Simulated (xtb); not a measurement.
## Geometry relaxation of CH₃FGeO (part 1 of 3)

The run: geometry relaxation of CH₃FGeO, SMILES F[CH]1[O][GeH2]1. Method and program: GFN0-xTB (xtb 6.7.1).

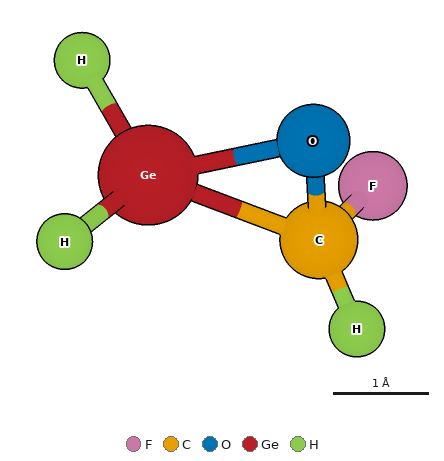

Figure 1. The structure as given in the input (ball-and-stick view, seen at a tilt). Sticks mark near contacts. Bond lengths as drawn: C–F 1.40 Å, C–Ge 1.95 Å, C–H 1.02 Å, C–O 1.39 Å, Ge–H 1.54 to 1.60 Å and Ge–O 1.87 Å.

Input (mol.xyz)
```
7
CH3FGeO
F      0.622580    -1.800300     0.473240
C      0.444450    -0.443500     0.753320
O      1.208680     0.216790    -0.201620
Ge    -0.592500     0.463140    -0.629480
H      0.430280    -0.375410     1.774740
H     -1.070810     1.970580    -0.364170
H     -0.965010    -0.054380    -2.026500
```

Launched with:
```bash
xtb mol.xyz --gfn 0 --opt tight > xtb.out
```

The program's output
```
* xtb version 6.7.1
   ID    Z sym.   atoms
    1    9 F      1
    2    6 C      2
    3    8 O      3
    4   32 Ge     4
    5    1 H      5-7

           -------------------------------------------------
          |                Calculation Setup                |
           -------------------------------------------------

          program call               : xtb mol.xyz --gfn 0 --opt tight
          coordinate file            : mol.xyz
          omp threads                :                     1

           -------------------------------------------------
          |                 G F N 0 - x T B                 |
           -------------------------------------------------

      * Hamiltonian:
        H0-scaling (s, p, d)           2.000000    2.486800    2.270000
        zeta-weighting                 1.000000
      * Dispersion:
        s8                             2.850000
        a1                             0.800000
        a2                             4.600000
        s9                             0.000000
      * Repulsion:
        kExp                           1.500000
        rExp                           1.000000
      * Coulomb:
        alpha                          0.000000
        third order                    atomic
        anisotropic                    false
      * Polar bond correction:
        rad-shift                      0.053700
        strength                      -0.012900
        en-exp                         3.484700
        en-scale                       0.509700

          ...................................................
          :                      SETUP                      :
          :.................................................:
          :  # basis functions                  28          :
          :  # atomic orbitals                  27          :
          :  # shells                           15          :
          :  # electrons                        24          :
          :  electronic temp.          300.0000000     K    :
          :  accuracy                    1.0000000          :
          :  -> integral cutoff          0.2500000E+02      :
          :  -> integral neglect         0.1000000E-07      :
          ...................................................
  Checking positiv definite overlap ...  done.

         #    Occupation            Energy/Eh            Energy/eV
      -------------------------------------------------------------
         1        2.0000           -0.8142021             -22.1556
       ...           ...                  ...                  ...
         6        2.0000           -0.5060433             -13.7701
         7        2.0000           -0.4977920             -13.5456
         8        2.0000           -0.4817446             -13.1089
         9        2.0000           -0.4438064             -12.0766
        10        2.0000           -0.4366416             -11.8816
        11        2.0000           -0.4262618             -11.5992
        12        2.0000           -0.3891951             -10.5905 (HOMO)
        13                         -0.2462241              -6.7001 (LUMO)
        14                         -0.1797927              -4.8924
        15                         -0.1447776              -3.9396
        16                         -0.1231540              -3.3512
        17                         -0.1066599              -2.9024
       ...                                ...                  ...
        27                          1.2767649              34.7425
      -------------------------------------------------------------
                  HL-Gap            0.1429710 Eh            3.8904 eV
             Fermi-level            0.0000000 Eh            0.0000 eV

 EHT (total)                   0 d,  0 h,  0 min,  0.006 sec
 EHT setup                      ...        0 min,  0.000 sec (  1.506%)
 Coordination number            ...        0 min,  0.000 sec (  0.636%)
 EEQ model density              ...        0 min,  0.000 sec (  1.578%)
 D4 Dispersion                  ...        0 min,  0.001 sec (  8.716%)
 Integral evaluation            ...        0 min,  0.002 sec ( 30.259%)
 Cholesky factorization         ...        0 min,  0.000 sec (  1.032%)
 Zeroth order Hamiltonian       ...        0 min,  0.001 sec ( 15.633%)
 Gradient calculation           ...        0 min,  0.002 sec ( 37.570%)

         :::::::::::::::::::::::::::::::::::::::::::::::::::::
         ::                     SUMMARY                     ::
         :::::::::::::::::::::::::::::::::::::::::::::::::::::
         :: total energy             -12.885915912021 Eh    ::
         :: gradient norm              0.105556434631 Eh/a0 ::
         :: HOMO-LUMO gap              3.890438398938 eV    ::
         ::.................................................::
         :: H0 energy                -12.805609764265 Eh    ::
         :: repulsion energy           0.070104187005 Eh    ::
         :: electrostat energy        -0.123976385346 Eh    ::
         :: -> Gsolv                   0.000000000000 Eh    ::
         ::    -> Gsasa                0.000000000000 Eh    ::
         ::    -> Gshift               0.000000000000 Eh    ::
         :: dispersion energy         -0.001261014622 Eh    ::
         :: short-range corr.         -0.025172934793 Eh    ::
         :: add. restraining           0.000000000000 Eh    ::
         :: total charge              -0.000000000000 e     ::
         :::::::::::::::::::::::::::::::::::::::::::::::::::::

      -----------------------------------------------------------
     |                   =====================                   |
     |                        A N C O P T                        |
     |                   =====================                   |
     |               Approximate Normal Coordinate               |
     |                Rational Function Optimizer                |
      -----------------------------------------------------------
      -----------------------------------------------------------
     |                   =====================                   |
     |                        A N C O P T                        |
     |                   =====================                   |
     |               Approximate Normal Coordinate               |
     |                Rational Function Optimizer                |
      -----------------------------------------------------------

          ...................................................
          :                      SETUP                      :
          :.................................................:
          :   optimization level             tight          :
          :   max. optcycles                   200          :
          :   ANC micro-cycles                  20          :
          :   degrees of freedom                15          :
          :.................................................:
          :   RF solver                   davidson          :
          :   write xtbopt.log                true          :
          :   linear?                        false          :
          :   energy convergence         0.1000000E-05 Eh   :
          :   grad. convergence          0.8000000E-03 Eh/α :
          :   maxmium RF displ.          1.0000000          :
          :   Hlow (freq-cutoff)         0.1000000E-01      :
          :   Hmax (freq-cutoff)         5.0000000          :
          :   S6 in model hess.         20.0000000          :
          ...................................................

generating ANC from exact Hessian ...
Using Lindh-Hessian (1995)
 Shifting diagonal of input Hessian by    5.2562393432249704E-003
 Lowest  eigenvalues of input Hessian
    0.000000    0.000000    0.000000    0.000000    0.000000    0.000000
    0.010000    0.014644    0.017670    0.023105    0.044414    0.094342
    0.188810    0.206536    0.236085    0.361541    0.418049    0.773911
 Highest eigenvalues
    0.361541    0.418049    0.773911    0.813779    1.390297    1.684565

........................................................................
.............................. CYCLE    1 ..............................
........................................................................
     Diagonalization            ...        0 min,  0.000 sec
 * total energy  :   -12.8859159 Eh     change        0.0000000E+00 Eh
   gradient norm :     0.1055560 Eh/α   predicted     0.0000000E+00 (   0.00%)
   displ. norm   :     0.3446290 α      lambda       -0.1854105E-01
   maximum displ.:     0.1604148 α      in ANC's #4, #8, #2, ...

........................................................................
.............................. CYCLE    2 ..............................
........................................................................
     Diagonalization            ...        0 min,  0.000 sec
 * total energy  :   -12.8980077 Eh     change       -0.1209175E-01 Eh
   gradient norm :     0.0405009 Eh/α   predicted    -0.1037157E-01 ( -14.23%)
   displ. norm   :     0.2318364 α      lambda       -0.4754400E-02
   maximum displ.:     0.1315152 α      in ANC's #2, #8, #4, ...

........................................................................
.............................. CYCLE    3 ..............................
........................................................................
     Diagonalization            ...        0 min,  0.001 sec
 * total energy  :   -12.9002802 Eh     change       -0.2272579E-02 Eh
   gradient norm :     0.0193281 Eh/α   predicted    -0.2504968E-02 (  10.23%)
   displ. norm   :     0.1421017 α      lambda       -0.1250766E-02
   maximum displ.:     0.0943956 α      in ANC's #1, #2, #9, ...

........................................................................
.............................. CYCLE    4 ..............................
........................................................................
     Diagonalization            ...        0 min,  0.000 sec
 * total energy  :   -12.9008187 Eh     change       -0.5384213E-03 Eh
   gradient norm :     0.0120162 Eh/α   predicted    -0.6380102E-03 (  18.50%)
   displ. norm   :     0.1002792 α      lambda       -0.3341510E-03
   maximum displ.:     0.0806923 α      in ANC's #1, #3, #4, ...

........................................................................
.............................. CYCLE    5 ..............................
........................................................................
     Diagonalization            ...        0 min,  0.000 sec
 * total energy  :   -12.9010280 Eh     change       -0.2092887E-03 Eh
   gradient norm :     0.0084284 Eh/α   predicted    -0.1687547E-03 ( -19.37%)
   displ. norm   :     0.0639776 α      lambda       -0.1517476E-03
   maximum displ.:     0.0493574 α      in ANC's #1, #2, #3, ...

........................................................................
.............................. CYCLE    6 ..............................
........................................................................
     Diagonalization            ...        0 min,  0.001 sec
 * total energy  :   -12.9011249 Eh     change       -0.9697421E-04 Eh
   gradient norm :     0.0052375 Eh/α   predicted    -0.7618425E-04 ( -21.44%)
   displ. norm   :     0.0486143 α      lambda       -0.6726139E-04
   maximum displ.:     0.0362484 α      in ANC's #1, #4, #3, ...

........................................................................
.............................. CYCLE    7 ..............................
........................................................................
     Diagonalization            ...        0 min,  0.000 sec
 * total energy  :   -12.9011714 Eh     change       -0.4648051E-04 Eh
   gradient norm :     0.0039145 Eh/α   predicted    -0.3371092E-04 ( -27.47%)
   displ. norm   :     0.0456622 α      lambda       -0.4916451E-04
   maximum displ.:     0.0335442 α      in ANC's #1, #4, #2, ...

........................................................................
.............................. CYCLE    8 ..............................
........................................................................
     Diagonalization            ...        0 min,  0.000 sec
 * total energy  :   -12.9012052 Eh     change       -0.3376176E-04 Eh
   gradient norm :     0.0026997 Eh/α   predicted    -0.2463266E-04 ( -27.04%)
   displ. norm   :     0.0302009 α      lambda       -0.3248057E-04
   maximum displ.:     0.0200755 α      in ANC's #4, #2, #12, ...

........................................................................
.............................. CYCLE    9 ..............................
........................................................................
     Diagonalization            ...        0 min,  0.000 sec
 * total energy  :   -12.9012271 Eh     change       -0.2188316E-04 Eh
   gradient norm :     0.0023150 Eh/α   predicted    -0.1625489E-04 ( -25.72%)
   displ. norm   :     0.0249071 α      lambda       -0.1808623E-04
   maximum displ.:     0.0146946 α      in ANC's #2, #3, #1, ...

........................................................................
.............................. CYCLE   10 ..............................
........................................................................
     Diagonalization            ...        0 min,  0.000 sec
 * total energy  :   -12.9012392 Eh     change       -0.1210915E-04 Eh
   gradient norm :     0.0017638 Eh/α   predicted    -0.9046775E-05 ( -25.29%)
   displ. norm   :     0.0333650 α      lambda       -0.8036836E-05
   maximum displ.:     0.0220103 α      in ANC's #1, #3, #2, ...

........................................................................
.............................. CYCLE   11 ..............................
........................................................................
     Diagonalization            ...        0 min,  0.000 sec
 * total energy  :   -12.9012446 Eh     change       -0.5473962E-05 Eh
   gradient norm :     0.0009665 Eh/α   predicted    -0.4021946E-05 ( -26.53%)
   displ. norm   :     0.0059737 α      lambda       -0.1628504E-05
   maximum displ.:     0.0036903 α      in ANC's #4, #1, #9, ...
```

The xtb run behind this (7 atoms in its input) took 0.2 s of wall time on one thread of Intel Xeon at 2.5 GHz (Skylake/Cascade Lake). The host was shared, so the time is rough.
